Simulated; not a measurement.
**NH3: geometry relaxation**

NH3, SMILES N, computed with MP2/pcseg-2, RHF.

The geometry comes from this level: PBE0-D4/def2-TZVP. Figures and captions count atoms from 1; the log counts them from 0 in places.

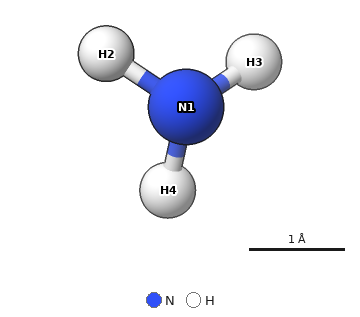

*The input geometry (ball-and-stick view, seen at a tilt; atoms are numbered from 1 in the order of the input).*

Bond lengths as drawn: H–N 1.01 Å.

## The input
```yaml
crystal:
  periodic: [false, false, false]
  atoms:
    - {symbol: "N", position_ang: [-0.069910, 0.249470, 0.110930]}
    - {symbol: H, position_ang: [0.490470, -0.301820, 0.749180]}
    - {symbol: H, position_ang: [-0.887480, -0.301940, -0.118910]}
    - {symbol: H, position_ang: [0.466920, 0.354280, -0.741200]}
basis:
  gaussian:
    orbitals: pcseg-2
    fitting: {mean_field: def2-universal-jkfit, correlation: cc-pVTZ-rifit}
correlation: {method: mp2}
relax: {f_tol: 0.002}
```

Command:
```bash
dft run run.yaml --threads 1 --pin off --max-ram 3480MiB --events-out events.jsonl --progress --plain --runs-dir runs
```

## Output
```
The last accepted step is kept in runs//last_step.txt (removed where the run ends without a failure and the disk answers)
Functional definition: HF
  name "HF"
  exchange = exact_x
  correlation = 0
these checks for a lower state are left out or cut short: cluster_reference
131 factors; integrals over basis functions are off by at most 9.2e-1 eV
171 factors; integrals over basis functions are off by at most 7.1e-1 eV
mean field evaluation 1: about -1527.8684 eV, gradient 3.1e1 eV
mean field evaluation 2: about -1529.2448 eV, gradient 1.7e1 eV
mean field evaluation 4: about -1529.7886 eV, gradient 2.6e-1 eV
mean field evaluation 8: about -1529.7890 eV, gradient 4.8e-7 eV
mean field -1529.78899283 eV, -56.2187085584 hartree, gradient 4.8e-7 eV, S^2 0.000000; 0 other end points of the search recorded, 0 dependent functions left out
1 core orbitals not correlated: weight in the atoms' cores, before any rotation towards them, 1.000 or more for the frozen orbitals, at most 0.000 for the correlated occupied ones
reference -1529.78899283 eV, -56.2187085584 hartree; 4, 4 occupied and 67, 67 virtual orbitals, 171 factors
second order -6.33743449 eV of doubles, -0.00000000 eV of singles
the calculation of the forces begins
relax step   1: F+E_penalty+E_count = -1536.12642732 eV  Δ(F+E_penalty+E_count) = +0.000e0 eV  max|allowed force component| = 1.378e-1 eV/Å  Δτ_max = 0.0000 Å  (36 SCF iters, accepted)
these checks for a lower state are left out or cut short: starts, cluster_reference, orbital_swaps, neighbouring_geometries, increment
131 factors; integrals over basis functions are off by at most 9.6e-1 eV
171 factors; integrals over basis functions are off by at most 7.5e-1 eV
mean field -1529.79360361 eV, -56.2188780014 hartree, gradient 1.6e-6 eV, S^2 0.000000; 0 other end points of the search recorded, 0 dependent functions left out
1 core orbitals not correlated: weight in the atoms' cores, before any rotation towards them, 1.000 or more for the frozen orbitals, at most 0.000 for the correlated occupied ones
reference -1529.79360361 eV, -56.2188780014 hartree; 4, 4 occupied and 67, 67 virtual orbitals, 171 factors
second order -6.33365425 eV of doubles, -0.00000000 eV of singles
the calculation of the forces begins
relax step   2: F+E_penalty+E_count = -1536.12725787 eV  Δ(F+E_penalty+E_count) = -8.305e-4 eV  max|allowed force component| = 3.989e-2 eV/Å  Δτ_max = 0.0031 Å  (29 SCF iters, accepted)
these checks for a lower state are left out or cut short: starts, cluster_reference, orbital_swaps, neighbouring_geometries, increment
131 factors; integrals over basis functions are off by at most 9.6e-1 eV
171 factors; integrals over basis functions are off by at most 7.5e-1 eV
mean field evaluation 16: about -1529.7948 eV, gradient 1.7e-5 eV
mean field -1529.79478374 eV, -56.2189213702 hartree, gradient 2.6e-6 eV, S^2 0.000000; 0 other end points of the search recorded, 0 dependent functions left out
1 core orbitals not correlated: weight in the atoms' cores, before any rotation towards them, 1.000 or more for the frozen orbitals, at most 0.000 for the correlated occupied ones
reference -1529.79478374 eV, -56.2189213702 hartree; 4, 4 occupied and 67, 67 virtual orbitals, 171 factors
second order -6.33251795 eV of doubles, -0.00000000 eV of singles
the calculation of the forces begins
relax step   3: F+E_penalty+E_count = -1536.12730169 eV  Δ(F+E_penalty+E_count) = -4.382e-5 eV  max|allowed force component| = 1.063e-2 eV/Å  Δτ_max = 0.0006 Å  (28 SCF iters, accepted)
these checks for a lower state are left out or cut short: starts, cluster_reference, orbital_swaps, neighbouring_geometries, increment
131 factors; integrals over basis functions are off by at most 9.6e-1 eV
171 factors; integrals over basis functions are off by at most 7.5e-1 eV
mean field -1529.79510788 eV, -56.2189332823 hartree, gradient 7.5e-6 eV, S^2 0.000000; 0 other end points of the search recorded, 0 dependent functions left out
1 core orbitals not correlated: weight in the atoms' cores, before any rotation towards them, 1.000 or more for the frozen orbitals, at most 0.000 for the correlated occupied ones
reference -1529.79510788 eV, -56.2189332823 hartree; 4, 4 occupied and 67, 67 virtual orbitals, 171 factors
second order -6.33220005 eV of doubles, -0.00000000 eV of singles
the calculation of the forces begins
relax step   4: F+E_penalty+E_count = -1536.12730793 eV  Δ(F+E_penalty+E_count) = -6.243e-6 eV  max|allowed force component| = 1.641e-4 eV/Å  Δτ_max = 0.0008 Å  (23 SCF iters, accepted)
these checks for a lower state are left out or cut short: cluster_reference
131 factors; integrals over basis functions are off by at most 9.6e-1 eV
171 factors; integrals over basis functions are off by at most 7.5e-1 eV
mean field evaluation 32: about -1529.7951 eV, gradient 4.7e-7 eV
```

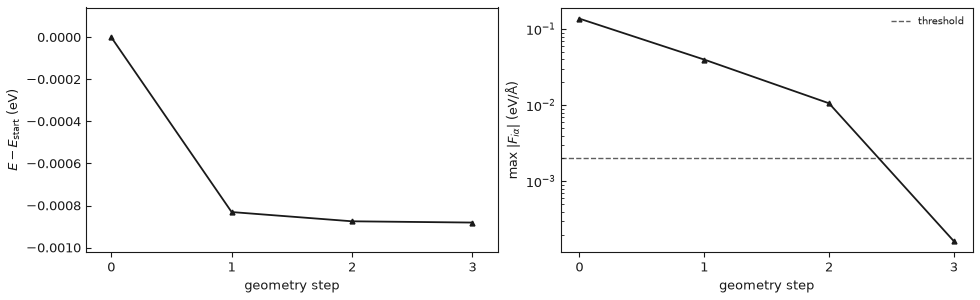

*Progress of the relaxation, step by step (the first geometry is step 0 here and step 1 in the log).*

Over 3 geometry steps the energy falls by 0.001 eV. The largest force component goes from 0.14 to 0.00016 eV/Å. The atoms keep their places after the best rigid fit (all moves are under 0.005 Å).

```
mean field -1529.79510788 eV, -56.2189332823 hartree, gradient 7.5e-6 eV, S^2 0.000000; 1 other end points of the search recorded, 0 dependent functions left out
1 core orbitals not correlated: weight in the atoms' cores, before any rotation towards them, 1.000 or more for the frozen orbitals, at most 0.000 for the correlated occupied ones
reference -1529.79510788 eV, -56.2189332823 hartree; 4, 4 occupied and 67, 67 virtual orbitals, 171 factors
second order -6.33220005 eV of doubles, -0.00000000 eV of singles
the calculation of the forces begins
Total energy: -1536.12730793 eV, -56.4516373421 hartree
Atom 0 at    -0.069664     0.248607     0.110543 Å, force     0.000037    -0.000164    -0.000058 eV/Å
Atom 1 at     0.488705    -0.300750     0.746489 Å, force     0.000056     0.000026     0.000133 eV/Å
Atom 2 at    -0.884290    -0.300870    -0.118481 Å, force    -0.000144     0.000026     0.000007 eV/Å
Atom 3 at     0.465250     0.353003    -0.738551 Å, force     0.000052     0.000113    -0.000082 eV/Å
Dipole moment:     0.083944    -0.299572    -0.133205 e Å
Checks for a lower state left out: cluster_reference
```

## Trajectory as extended XYZ (Å, eV, eV/Å), 4 frames, from step=1 to step=4
```
4
Properties=species:S:1:pos:R:3:forces:R:3 step=1 energy=-1536.12643
N    -0.0699    0.2495    0.1109    0.0364  -0.1293  -0.0574
H     0.4905   -0.3018    0.7492   -0.0891   0.0791  -0.1102
H    -0.8875   -0.3019   -0.1189    0.1378   0.0790   0.0327
H     0.4669    0.3543   -0.7412   -0.0850  -0.0288   0.1349
4
Properties=species:S:1:pos:R:3:forces:R:3 step=2 energy=-1536.12726
N    -0.0700    0.2497    0.1110    0.0112  -0.0399  -0.0178
H     0.4890   -0.3012    0.7466   -0.0192   0.0205  -0.0201
H    -0.8845   -0.3013   -0.1187    0.0265   0.0205   0.0087
H     0.4655    0.3528   -0.7389   -0.0184  -0.0012   0.0292
4
Properties=species:S:1:pos:R:3:forces:R:3 step=3 energy=-1536.12730
N    -0.0699    0.2493    0.1108    0.0030  -0.0106  -0.0047
H     0.4886   -0.3009    0.7461   -0.0011   0.0036   0.0014
H    -0.8840   -0.3010   -0.1186   -0.0008   0.0036   0.0016
H     0.4652    0.3526   -0.7384   -0.0011   0.0035   0.0017
4
Properties=species:S:1:pos:R:3:forces:R:3 step=4 energy=-1536.12731
N    -0.0697    0.2486    0.1105    0.0000  -0.0002  -0.0001
H     0.4887   -0.3008    0.7465    0.0001   0.0000   0.0001
H    -0.8843   -0.3009   -0.1185   -0.0001   0.0000   0.0000
H     0.4652    0.3530   -0.7386    0.0001   0.0001  -0.0001
```

## Key numbers

| quantity | value |
| --- | --- |
| outcome | converged |
| total energy | −56.451637 hartree |
| SCF energy | −56.218933 hartree |
| MP2 energy | −56.451637 hartree |
| correlation energy | −0.232704 hartree |
| basis functions | 72 |
| largest force | 0.000 eV/Å |
| SCF solution under orbital rotations | stable |
| hardware | 1 thread of Arm Neoverse V1, 24 GiB of memory available, shared host |
| wall time | 1.1 s |
| peak memory | 0.086 GiB |
